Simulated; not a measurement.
# Na3GaC: what a guessed cell relaxes into, part 2 of 3

Aim: relax a trial structure of Na3GaC and see where it ends.

DFT PBE, scalar-relativistic, plane waves, PAW. The steps go on from the part before.

### Step 4. Final relaxation

The input, input.yaml:

```yaml
crystal:
  lattice:
    - [-3.55406168, 3.55406168, 5.02620223]
    - [3.55406168, -3.55406168, 5.02620223]
    - [3.55406168, 3.55406168, -5.02620223]
  atoms:
    - { symbol: Na, position: [0.26558391, 0.76558391, 0.03116782] }
    - { symbol: Na, position: [0.76558391, 0.73441609, 0.5] }
    - { symbol: Na, position: [0.75, 0.75, 0.0] }
    - { symbol: Na, position: [0.73441609, 0.23441609, 0.96883218] }
    - { symbol: Na, position: [0.23441609, 0.26558391, 0.5] }
    - { symbol: Na, position: [0.25, 0.25, 0.0] }
    - { symbol: Ga, position: [0.75, 0.25, 0.5], spin: -0.36 }
    - { symbol: Ga, position: [0.25, 0.75, 0.5], spin: -0.36 }
    - { symbol: C, position: [0.5, 0.5, 0.0], spin: 0.83 }
    - { symbol: C, position: [0.0, 0.0, 0.0], spin: 0.83 }
basis:
  ecutwfc: 420
kpoints:
  mp_grid: { grid: [8, 8, 8] }
hamiltonian:
  xc: pbe
scf:
  occupations: { method: gaussian, width: 0.1 }
output:
  forces: true
  stress: true
  eigenvalues: true
  populations: true
  write_density: true
  write_potential: true
  elf: true
  volumetric_format: npy
magnetization:
  spin_polarized: true
relax:
  adjacent_minimum: "off"
  f_tol: 0.01
  max_steps: 80
  cell: { stress_tol: 0.05 }
```

Launch:

```console
$ dft run input.yaml --threads 1 --pin off --max-ram 2560MiB --backend cpu --events-out ev --progress --plain --runs-dir out
```

What it wrote:

```text
Warning: RAYON_NUM_THREADS=1 ignored (pool sized by the plan → 1); use --threads N
Engine: dft, x86_64-unknown-linux-gnu
Pseudopotentials: kind: paw
Pseudopotential: Na, paw, valence charge 9, recommended cutoff 420 eV (normal), Na.paw
Pseudopotential: Ga, paw, valence charge 13, recommended cutoff 420 eV (normal), Ga.paw
Pseudopotential: C, paw, valence charge 4, recommended cutoff 420 eV (normal), C.paw
Functional definition: PBE
  parameter kappa = 0.804
  parameter beta = 0.06672455060314922
  exchange = pbe_x(kappa = kappa, mu = beta*pi^2/3)
  correlation = pbe_c(beta = beta)
Crystal: 10 atoms, lattice volume = 253.951 Å³
Basis set: ecut = 420 eV, 4957 PW (Γ), exchange–correlation on 96×96×96 points (8 copies of the dense FFT grid, shifted against one another)
Bands: 56, of which v1, the nominal top of the filled ones, is band 44 counted from 1 (43 counted from 0)
Symmetry: 16 space group operations
Space group: I4/mcm (ITA 140), of the structure as read, at distance tolerance 6.3e-5 Å
Magnetic group: BNS 140.541 (UNI 1201), of the structure as read, at distance tolerance 6.3e-5 Å
k-points: 59 of 512
Non-local potential: Na, projectors of the file, l = 0: 3, l = 1: 2, l = 2: 1
Non-local potential: Ga, projectors of the file, l = 0: 2, l = 1: 2, l = 2: 3, l = 3: 1
Non-local potential: C, projectors of the file, l = 0: 2, l = 1: 2, l = 2: 1
PAW form: soft (Blöchl's): semilocal exchange-correlation on the pseudo side does not see the compensation charge
PAW one-centre angular grid: Na, 110 points (default); XC on 64 Gauss nodes
PAW one-centre angular grid: Ga, 590 points (default); XC on 64 Gauss nodes
PAW one-centre angular grid: C, 110 points (default); XC on 64 Gauss nodes
Initial density: superposition of atomic densities (chi_scale 0.1, normalization cell, long waves kept (reshape's long-wave potential 0.00 eV rms))
Starting moments: Σ|m| = 2.38 μB on 4 of 10 sites
Initial wavefunctions: pseudopotential atomic-orbital guess
Functional: x = pbe(κ = 0.804, μ = 0.2195149727645171), c = pbe(β = 0.06672455060314922)
SCF iter   1: F=—  HF=-16982.748664 eV  |F-HF|=—  |Δ(HF+E_count)|=         —  Δρ=4.30e-2 (↑2.39e-2 ↓4.30e-2)  dr2=3.23e1  dr2_m=6.74e-1  M=0.001 μB ∫|m|=1.051 μB  β_m=0.30  ethr=3.10e-3  ⟨swp⟩=6.3  Hψ=24350  notcnv=0  defer=33
preconditioner: auto → Resta (q_TF=auto, 2.287 Å⁻¹)  ε∞=2.9  [insulator: Δε(μ)=0.289 eV  Ē_g=10.692 eV  σ=0.100 eV  W_gap=0.94  n_scr=58 (ndim 8)  ℏωp=14.7 eV  f_vac=0.000  D(μ)=0.03/eV (n_scr^D=0)  ε∞_Penn≈2.9]
spin=Collinear: Resta preconditioning applied to the charge; magnetization (m = ρ↑ − ρ↓) channel mixes plain (no charge-response kernel on spin).
SCF iter   2: F=—  HF=-16978.708032 eV  |F-HF|=—  |Δ(HF+E_count)|=    4.04e0  Δρ=2.11e-2 (↑2.07e-2 ↓2.11e-2)  dr2=4.72e0  dr2_m=2.59e-1  M=0.961 μB ∫|m|=1.812 μB  β_m=0.30  ethr=3.10e-3  ⟨swp⟩=3.1  Hψ=11404  notcnv=0  defer=694
preconditioner: auto → Kerker (q_TF=auto, 2.287 Å⁻¹)  [metal: Δε(μ)=0.005 eV  Ē_g=11.405 eV  σ=0.100 eV  W_gap=0.03  n_scr=58 (ndim 8)  ℏωp=14.7 eV  f_vac=0.000  D(μ)=5.75/eV (n_scr^D=26)]
spin=Collinear: Kerker preconditioning applied to the charge; magnetization (m = ρ↑ − ρ↓) channel mixes plain (no charge-response kernel on spin).
SCF iter   3: F=—  HF=-16978.233016 eV  |F-HF|=—  |Δ(HF+E_count)|=   4.75e-1  Δρ=1.27e-2 (↑1.03e-2 ↓1.27e-2)  dr2=2.03e0  dr2_m=1.42e-1  M=0.463 μB ∫|m|=1.558 μB  β_m=0.30  ethr=3.10e-3  ⟨swp⟩=2.2  Hψ=8638  notcnv=0  defer=650
SCF iter   4: F=—  HF=-16978.038802 eV  |F-HF|=—  |Δ(HF+E_count)|=   1.94e-1  Δρ=1.42e-2 (↑1.18e-2 ↓1.42e-2)  dr2=4.47e0  dr2_m=7.79e-2  M=1.129 μB ∫|m|=2.190 μB  β_m=0.30  ethr=2.31e-3  ⟨swp⟩=3.0  Hψ=12244  notcnv=0  defer=652
SCF iter   5: F=—  HF=-16977.684804 eV  |F-HF|=—  |Δ(HF+E_count)|=   3.54e-1  Δρ=5.75e-3 (↑5.18e-3 ↓5.75e-3)  dr2=5.92e-1  dr2_m=3.34e-2  M=0.575 μB ∫|m|=1.835 μB  β_m=0.30  ethr=2.31e-3  ⟨swp⟩=3.0  Hψ=8673  notcnv=0  defer=624
SCF iter   6: F=—  HF=-16977.645225 eV  |F-HF|=—  |Δ(HF+E_count)|=   3.96e-2  Δρ=4.84e-3 (↑3.14e-3 ↓4.84e-3)  dr2=2.83e-1  dr2_m=2.17e-2  M=0.844 μB ∫|m|=2.168 μB  β_m=0.30  ethr=6.73e-4  ⟨swp⟩=2.7  Hψ=8049  notcnv=0  defer=631
Mixer restart at iter 6: flushing history
spin-set hold released at iteration 6 (site moments contracting): the magnetisation degrees of freedom join the quasi-Newton model from the next iteration; the mixer history was flushed
SCF iter   7: F=—  HF=-16977.630039 eV  |F-HF|=—  |Δ(HF+E_count)|=   1.52e-2  Δρ=2.68e-3 (↑2.68e-3 ↓1.96e-3)  dr2=8.09e-3  dr2_m=1.07e-2  M=0.741 μB ∫|m|=2.184 μB  β_m=0.35  ethr=3.21e-4  ⟨swp⟩=1.3  Hψ=7241  notcnv=0  defer=627
SCF iter   8: F=—  HF=-16977.633861 eV  |F-HF|=—  |Δ(HF+E_count)|=   3.82e-3  Δρ=1.86e-3 (↑1.86e-3 ↓1.67e-3)  dr2=8.20e-3  dr2_m=6.32e-3  M=0.742 μB ∫|m|=2.298 μB  β_m=0.51  ethr=9.19e-6  ⟨swp⟩=2.0  Hψ=6893  notcnv=0  defer=627
SCF iter   9: F=—  HF=-16977.644456 eV  |F-HF|=—  |Δ(HF+E_count)|=   1.06e-2  Δρ=1.24e-3 (↑1.05e-3 ↓1.24e-3)  dr2=2.35e-3  dr2_m=2.91e-3  M=0.721 μB ∫|m|=2.596 μB  β_m=0.83  ethr=9.19e-6  ⟨swp⟩=2.0  Hψ=7684  notcnv=0  defer=627
SCF iter  10: F=—  HF=-16977.658822 eV  |F-HF|=—  |Δ(HF+E_count)|=   1.44e-2  Δρ=1.43e-3 (↑7.61e-4 ↓1.43e-3)  dr2=6.87e-3  dr2_m=2.62e-3  M=0.732 μB ∫|m|=3.045 μB  β_m=0.23  ethr=2.68e-6  ⟨swp⟩=2.1  Hψ=8835  notcnv=0  defer=617
SCF iter  11: F=—  HF=-16977.666065 eV  |F-HF|=—  |Δ(HF+E_count)|=   7.24e-3  Δρ=8.83e-4 (↑8.05e-4 ↓8.83e-4)  dr2=1.41e-3  dr2_m=1.58e-3  M=0.739 μB ∫|m|=3.375 μB  β_m=0.48  ethr=2.68e-6  ⟨swp⟩=2.1  Hψ=8666  notcnv=0  defer=616
SCF iter  12: F=—  HF=-16977.672243 eV  |F-HF|=—  |Δ(HF+E_count)|=   6.18e-3  Δρ=2.86e-4 (↑2.86e-4 ↓2.61e-4)  dr2=1.64e-3  dr2_m=8.28e-5  M=0.776 μB ∫|m|=3.969 μB  β_m=0.85  ethr=1.61e-6  ⟨swp⟩=3.1  Hψ=10300  notcnv=0  defer=622
SCF iter  13: F=—  HF=-16977.671842 eV  |F-HF|=—  |Δ(HF+E_count)|=   4.01e-4  Δρ=3.44e-4 (↑1.75e-4 ↓3.44e-4)  dr2=3.87e-4  dr2_m=1.49e-4  M=0.792 μB ∫|m|=3.756 μB  β_m=0.81  ethr=1.61e-6  ⟨swp⟩=2.1  Hψ=9116  notcnv=0  defer=613
SCF iter  14: F=—  HF=-16977.672344 eV  |F-HF|=—  |Δ(HF+E_count)|=   5.02e-4  Δρ=9.09e-5 (↑9.09e-5 ↓3.04e-5)  dr2=5.98e-5  dr2_m=6.85e-6  M=0.807 μB ∫|m|=3.939 μB  β_m=0.90  ethr=4.40e-7  ⟨swp⟩=2.5  Hψ=8116  notcnv=0  defer=613
SCF iter  15: F=—  HF=-16977.672261 eV  |F-HF|=—  |Δ(HF+E_count)|=   8.24e-5  Δρ=1.16e-5 (↑1.16e-5 ↓9.40e-6)  dr2=2.54e-6  dr2_m=4.08e-8  M=0.804 μB ∫|m|=3.901 μB  β_m=0.95  ethr=6.79e-8  ⟨swp⟩=2.0  Hψ=7362  notcnv=0  defer=613
SCF iter  16: F=—  HF=-16977.672261 eV  |F-HF|=—  |Δ(HF+E_count)|=   4.24e-7  Δρ=9.03e-6 (↑8.49e-6 ↓9.03e-6)  dr2=1.51e-7  dr2_m=1.53e-7  M=0.803 μB ∫|m|=3.892 μB  β_m=0.92  ethr=2.88e-9  ⟨swp⟩=3.0  Hψ=10057  notcnv=0  defer=613
SCF iter  17: F=—  HF=-16977.672262 eV  |F-HF|=—  |Δ(HF+E_count)|=   8.92e-7  Δρ=2.18e-6 (↑2.18e-6 ↓1.79e-6)  dr2=4.12e-8  dr2_m=3.49e-9  M=0.803 μB ∫|m|=3.898 μB  β_m=0.96  ethr=1.14e-10  ⟨swp⟩=15.4  Hψ=47226  notcnv=0
SCF iter  18: F=—  HF=-16977.672262 eV  |F-HF|=—  |Δ(HF+E_count)|=   4.10e-9  Δρ=2.28e-6 (↑2.28e-6 ↓1.75e-6)  dr2=4.82e-9  dr2_m=9.17e-9  M=0.803 μB ∫|m|=3.896 μB  β_m=0.94  ethr=4.69e-11  ⟨swp⟩=7.7  Hψ=32526  notcnv=0
SCF iter  19: F=-16977.672262 eV  HF=-16977.672262 eV  |F-HF|=1.58e-9  |Δ(HF+E_count)|=   4.39e-8  Δρ=4.86e-7 (↑3.35e-7 ↓4.86e-7)  dr2=2.07e-9  dr2_m=8.45e-11  M=0.803 μB ∫|m|=3.898 μB  ethr=5.48e-12  ⟨swp⟩=7.0  Hψ=30511  notcnv=0
SCF 1 converged in 19 iterations: F = -16977.672262 eV  dr2 = 2.07e-9
relax step   1: F+E_penalty+E_count = -16977.67226175 eV  Δ(F+E_penalty+E_count) = +0.000e0 eV  max|allowed force component| = 3.307e-2 eV/Å  Δτ_max = 0.0000 Å  P = -0.940 GPa  Ω = 253.951 Å³  (19 SCF iters, dr2 threshold 1.00e-7 eV, accepted)
[... 18 lines left out ...]
relax step   2: F+E_penalty+E_count = -16977.71093768 eV  Δ(F+E_penalty+E_count) = -3.868e-2 eV  max|allowed force component| = 2.649e-2 eV/Å  Δτ_max = 0.0251 Å  P = -0.431 GPa  Ω = 246.504 Å³  energy of the carried Pulay correction = +2.196e-3 eV  (8 SCF iters, dr2 threshold 1.00e-6 eV, accepted)
[... 16 lines left out ...]
relax step   3: F+E_penalty+E_count = -16977.72678329 eV  Δ(F+E_penalty+E_count) = -1.585e-2 eV  max|allowed force component| = 1.343e-2 eV/Å  Δτ_max = 0.0607 Å  P = +0.081 GPa  Ω = 240.119 Å³  energy of the carried Pulay correction = +4.132e-3 eV  (9 SCF iters, dr2 threshold 5.01e-7 eV, accepted)
[... 15 lines left out ...]
relax step   4: F+E_penalty+E_count = -16977.72922480 eV  Δ(F+E_penalty+E_count) = -2.442e-3 eV  max|allowed force component| = 3.589e-3 eV/Å  Δτ_max = 0.0521 Å  P = -0.004 GPa  Ω = 241.156 Å³  energy of the carried Pulay correction = +3.814e-3 eV  (9 SCF iters, dr2 threshold 2.24e-8 eV, accepted)
[... 20 lines left out ...]
relax step   5: F+E_penalty+E_count = -16977.72943424 eV  Δ(F+E_penalty+E_count) = -2.094e-4 eV  max|allowed force component| = 9.341e-5 eV/Å  Δτ_max = 0.0193 Å  P = -0.000 GPa  Ω = 241.115 Å³  energy of the carried Pulay correction = +3.826e-3 eV  (13 SCF iters, accepted)
[... 12 lines left out ...]
relax step   6: F+E_penalty+E_count = -16977.72617518 eV  Δ(F+E_penalty+E_count) = +3.259e-3 eV  max|allowed force component| = 9.342e-5 eV/Å  Δτ_max = 0.0000 Å  P = -0.013 GPa  Ω = 241.115 Å³  stress off target by 1.48e-2 GPa  SCF on the basis re-selected at this cell (its energy is not comparable with the rows above)  (7 SCF iters)
basis re-selected at this cell: Δ(F+E_penalty+E_count) = +3.259e-3 eV, ΔP = -0.013 GPa vs the last step (what re-selecting the basis moved, of the pressure what is left beyond the Pulay correction that the steps carried, after the strain that the cell walked since its last selection, with what the two solves' SCF thresholds leave and, on support functions, any second-order correction that the steps lacked; it is no measure of the basis error at this ecutwfc). This SCF's stress stands 1.48e-2 GPa from its target on what of the cell is left free (relax.cell.stress_tol is 5.00e-2 GPa) and its largest allowed force component is 9.34e-5 eV/Å (relax.f_tol is 1.00e-2 eV/Å): within both
SCF converged after 7 iterations
Magnetization: 0.7605 μB (44.3803 up, 43.6197 down)
Absolute magnetization: 3.5506 μB (∫|ρ↑−ρ↓|, with the PAW one-centre terms)
Spin contamination: 0.7789 ħ² per cell (⟨S²⟩ above its minimum at these occupations)
Per-site moments (μB) at R_I (Å): [(0.004598208509670336, 1.0189373797923007), (0.004598208509670345, 1.018937379792301), (0.004623798857022085, 1.0187822402941125), (0.004598208509670458, 1.0189373797923011), (0.004598208509670453, 1.0189373797923011), (0.004623798857022168, 1.0187822402941131), (-0.2837872456264416, 1.4407462642669868), (-0.2837872456264419, 1.4407462642669875), (0.761797510355355, 1.0187822402941131), (0.761797510355355, 1.0187822402941125)]
Free energy (F): -16977.726175 eV
Harris-Foulkes:  -16977.726175 eV  (|F-HF|=6.55e-11)
Internal energy: -16977.697067 eV  (E = F + TS)
E sigma→0 (E₀):  -16977.711621 eV
Entropy (-TS):   -0.029108 eV (-2.911 meV/atom)
Fermi energy:    3.305202 eV
--- Per-component energies (eV) ---
  E_band       = -1550.943176
  E_kinetic    = 1110.127246
  E_local      = -12555.056556  (includes V_loc(G=0)·N_el)
  E_nonlocal   = 1588.581898
  E_hartree    = 4940.645875
  E_xc         = -460.891314
  E_vxc        = -524.727886  (∫ρ·V_xc dr)
  E_paw        = -5740.679587  (= ΣΔE_a)
  E_vpaw       = -1051.159343  (= ΣTr[D̂ρ^β])
  E_aug_tail   = -0.000375  (compensation charges beyond the density's cutoff)
  E_ewald      = -5860.424254
  E_smearing   = -0.029108  (= −TS)
  E_closure    = -0.000000  (closes the sum)
  Σ components = -16977.726175   (vs F -16977.726175, Δ=0.00e0)
--- Forces (eV/Å), atoms counted from 1 ---
  atom   1  Na     0.00009342     0.00009342     0.00000000
  atom   2  Na    -0.00009342     0.00009342    -0.00000000
  atom   3  Na     0.00000000     0.00000000     0.00000000
  atom   4  Na    -0.00009342    -0.00009342     0.00000000
  atom   5  Na     0.00009342    -0.00009342    -0.00000000
  atom   6  Na     0.00000000     0.00000000     0.00000000
  atom   7  Ga     0.00000000     0.00000000     0.00000000
  atom   8  Ga    -0.00000000    -0.00000000     0.00000000
  atom   9  C     -0.00000000     0.00000000    -0.00000000
  atom  10  C     -0.00000000    -0.00000000    -0.00000000
  max |Σ_I F_I| component: 2.69e-20 eV/Å
--- Stress (GPa, compression-positive) ---
       -0.014764      -0.000000       0.000000
       -0.000000      -0.014764       0.000000
       -0.000000      -0.000000      -0.009231
  P = ⅓ Tr σ = -0.0129 GPa (-0.129 kbar)
--- Band table (eV; the first three rows and the last of 118) ---
  k-point 0 ↑: bands = ["-48.2953", "-48.2919", "-48.2919", "-48.2915", "-48.2902", "-48.2899", "-20.2735", "-20.2734", "-20.2734", "-20.2632", "-20.2630", "-20.2630", "-20.2468", "-20.2466", "-20.2466", "-20.2311", "-20.2302", "-20.2300", "-20.2300", "-20.1602", "-20.1602", "-20.1599", "-20.1402", "-20.1399", "-12.0005", "-12.0005", "-12.0004", "-12.0004", "-12.0004", "-11.9993", "-11.9993", "-11.9993", "-11.9971", "-11.9971", "-5.8568", "-5.4638", "-2.4180", "-1.7833", "1.8775", "1.8779", "1.8779", "2.2713", "2.2713", "2.2716", "3.0591", "3.0596", "3.0596", "5.0877", "5.0877", "5.0881", "6.4246", "6.8757", "6.8766", "8.3483", "8.3483", "8.3485"]
[... 3 lines left out ...]
--- Relaxed structure (5 steps of the walk, 5 accepted, 1 SCFs on fresh bases) ---
  F+E_penalty+E_count = -16977.72617518 eV   max|allowed force component| = 9.342e-5 eV/Å   (the final SCF, on the basis selected at the relaxed cell)
  cell:  # Å, volume = 241.1151 Å³
    - [-3.4933212966364, 3.4933212966364, 4.939550255971457]
    - [3.4933212966364, -3.4933212966364, 4.939550255971457]
    - [3.4933212966364, 3.4933212966364, -4.939550255971457]
  atoms:
    - { symbol: Na, position: [0.24995174024711725, 0.7499517402471172, -9.651950576550217e-5] }
    - { symbol: Na, position: [0.7499517402471174, 0.7500482597528828, 0.5] }
    - { symbol: Na, position: [0.7500000000000001, 0.7500000000000001, 7.321440785926956e-20] }
    - { symbol: Na, position: [0.7500482597528828, 0.2500482597528828, 1.0000965195057658] }
    - { symbol: Na, position: [0.25004825975288275, 0.24995174024711717, 0.5] }
    - { symbol: Na, position: [0.25, 0.25, 7.321440785926967e-20] }
    - { symbol: Ga, position: [0.75, 0.25000000000000006, 0.5] }
    - { symbol: Ga, position: [0.25000000000000006, 0.75, 0.5] }
    - { symbol: C, position: [0.5, 0.5, 7.321440785926937e-20] }
    - { symbol: C, position: [2.4404802619756602e-20, 4.8809605239512746e-20, 7.321440785926938e-20] }
--- Löwdin populations: 10 sites ---
  site symbol       q [e]    m [muB]
     0     Na      8.4045    -0.0297
     1     Na      8.4045    -0.0297
     2     Na      8.4045    -0.0297
     3     Na      8.4045    -0.0297
     4     Na      8.4045    -0.0297
     5     Na      8.4045    -0.0297
     6     Ga     13.5986    -0.6633
     7     Ga     13.5986    -0.6633
     8      C      5.0855     1.1328
     9      C      5.0855     1.1328
  spilling = 0.002327 (of n_electrons = 88.000000)
```

Wall time 11 min (1 thread of Intel Xeon at 2.70GHz, shared host); peak memory 1.3 GiB.

The steps of the relaxation:

```csv
step,E - E(step 1) (eV/cell),largest force component (eV/Å),pressure (GPa),volume (Å³)
1,0.0000,0.0331,-0.94,253.95
2,-0.0387,0.0265,-0.43,246.50
3,-0.0545,0.0134,0.08,240.12
4,-0.0570,0.0036,0.00,241.16
5,-0.0572,0.0001,0.00,241.12
6,-0.0539,0.0001,-0.01,241.12
```

Step 1 is the start. Step 6 repeats the geometry before it on a plane-wave basis chosen anew for that cell, so its energy need not be comparable with the rows above.

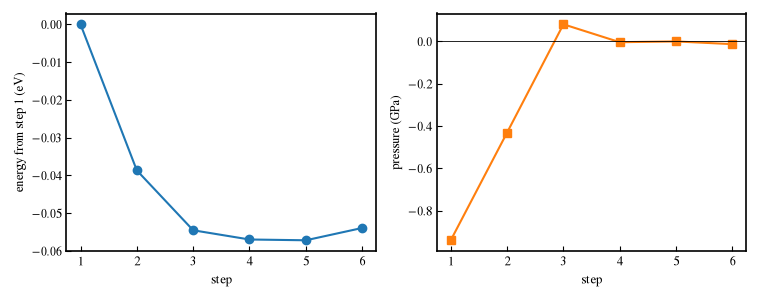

Energy and pressure along the relaxation.

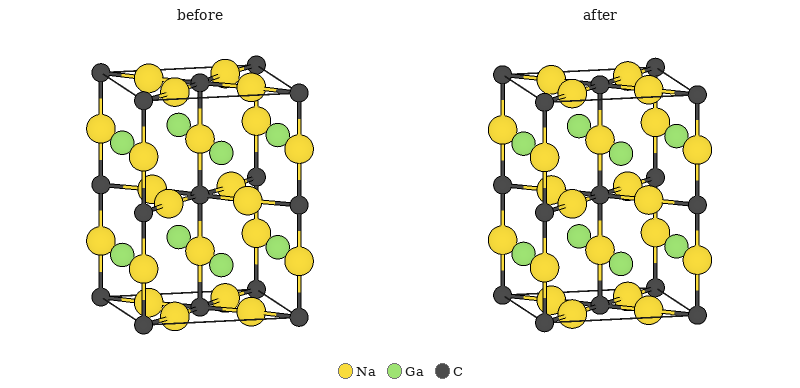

Before and after, at one scale.

Lengths and angles in the start's conventional setting:

|  | before | after | change |
| --- | --- | --- | --- |
| a (Å) | 7.108 | 6.987 | -1.7 % |
| b (Å) | 7.108 | 6.987 | -1.7 % |
| c (Å) | 10.052 | 9.879 | -1.7 % |
| volume (Å³/atom) | 25.40 | 24.11 | -5.1 % |
| shortest distance (Å) | 2.513 | 2.470 | -1.7 % |
| space group (0.01 Å) | I4/mcm | Pm-3m | changed |

Site by site:

| atom | moment in the atom's sphere (μB) | Löwdin electrons |
| --- | --- | --- |
| Na1 | 0.00 | 8.40 |
| Na2 | 0.00 | 8.40 |
| Na3 | 0.00 | 8.40 |
| Na4 | 0.00 | 8.40 |
| Na5 | 0.00 | 8.40 |
| Na6 | 0.00 | 8.40 |
| Ga7 | -0.28 | 13.60 |
| Ga8 | -0.28 | 13.60 |
| C9 | 0.76 | 5.09 |
| C10 | 0.76 | 5.09 |

The Löwdin counts miss 0.20 of the 88 electrons, which the atomic orbitals do not span, so they are no charges.

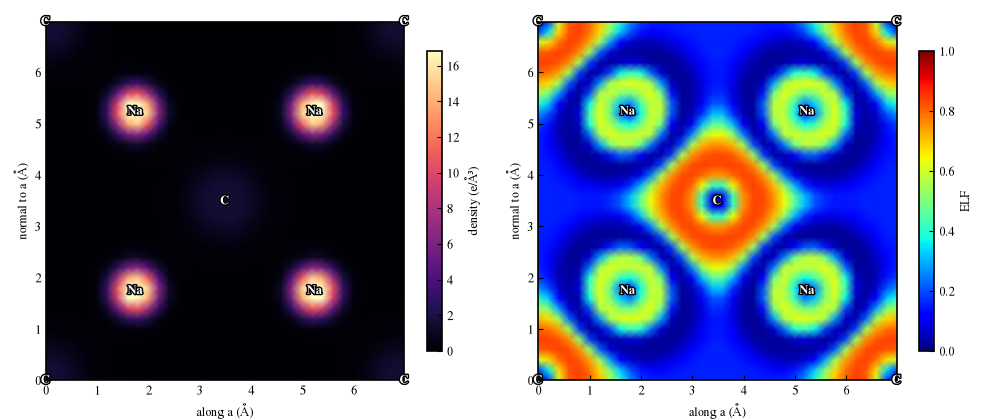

Density (left) and ELF (right) in a lattice plane of the grid's cell (edges 6.99 and 6.99 Å, at 0.000 of the third edge), which holds Na and C. Only atoms in the plane are labelled; the density scale stops at 16.83 e/Å³. Both are smooth fields of the valence electrons: close to the nuclei they are not physical.

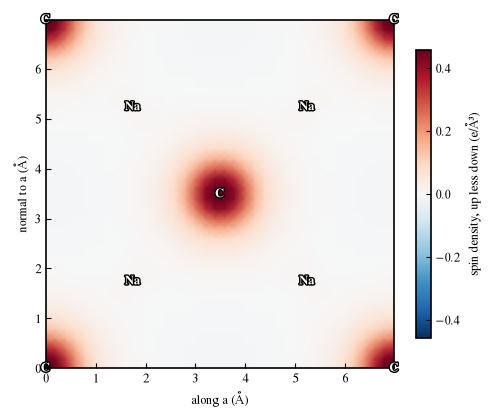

Spin density in a lattice plane of the grid's cell (edges 6.99 and 6.99 Å, at 0.000 of the third edge), which holds Na and C.

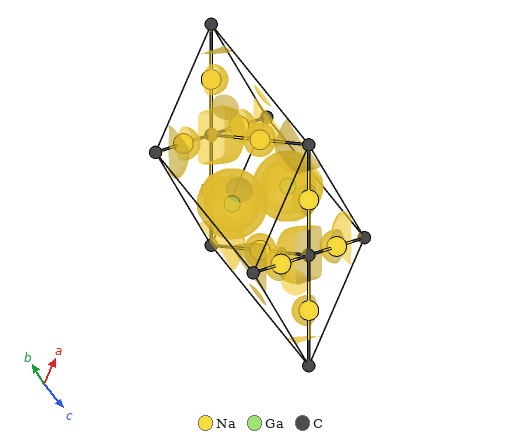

Surface of ELF = 0.45, drawn in one cell.

Outside the cores ELF peaks at 0.84 in the shell around C, 0.8 Å from C; 0.51 beside Ga, off the lines to its neighbours, 1.4 Å from Ga.

[end of part 2 of 3]
